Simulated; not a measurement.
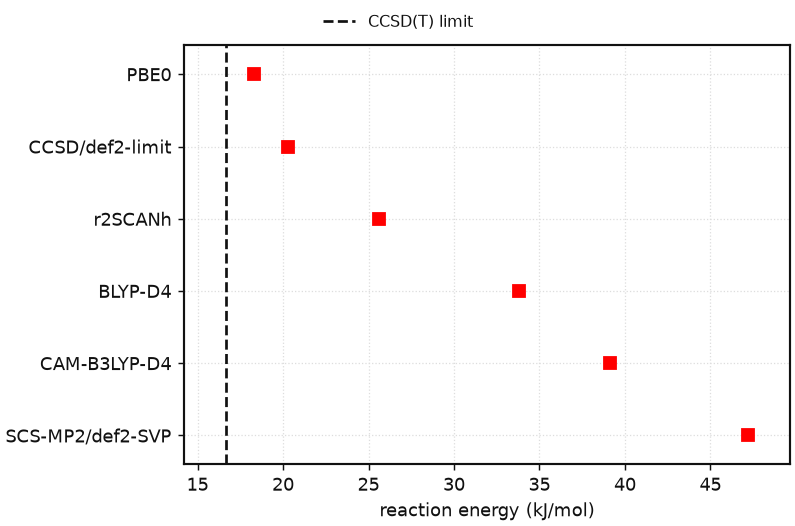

Electronic reaction energy of GaGeH₄F ([F][GeH2][GaH2]) + SiH₄ ([SiH4]) → GaGeSiH₇ ([SiH3][GeH2][GaH2]) + HF (F) (SMILES in brackets) at several levels (functionals in def2-TZVPP unless a basis is named), isolated molecules at PBE0-D4 triple-zeta geometries, minima by their frequencies, no zero-point or thermal terms. The line is frozen-core CCSD(T) at the basis limit (MP2 extrapolated from triple and quadruple zeta, plus CCSD(T) less MP2 in a smaller set). No dispersion term is added to PBE0 and r2SCANh. The distance of SCS-MP2/def2-SVP to the limit includes basis error. The limit lies 6.0 kJ/mol from CCSD(T)/def2-TZVPP, so the line itself is uncertain by a part of that.

Question: Which level comes closest to the line (CCSD(T) limit), and which misses most?

Answer: Closest PBE0 (18.3 kJ/mol), against 16.7 kJ/mol; farthest SCS-MP2/def2-SVP (47.2 kJ/mol).

Question: What range do the values span, the line included?

Answer: From 16.7 kJ/mol (CCSD(T) limit) to 47.2 kJ/mol (SCS-MP2/def2-SVP).

Note: no scalar relativity up to krypton; outer-core shells are correlated without core-valence functions, which makes the correlated values less sure.
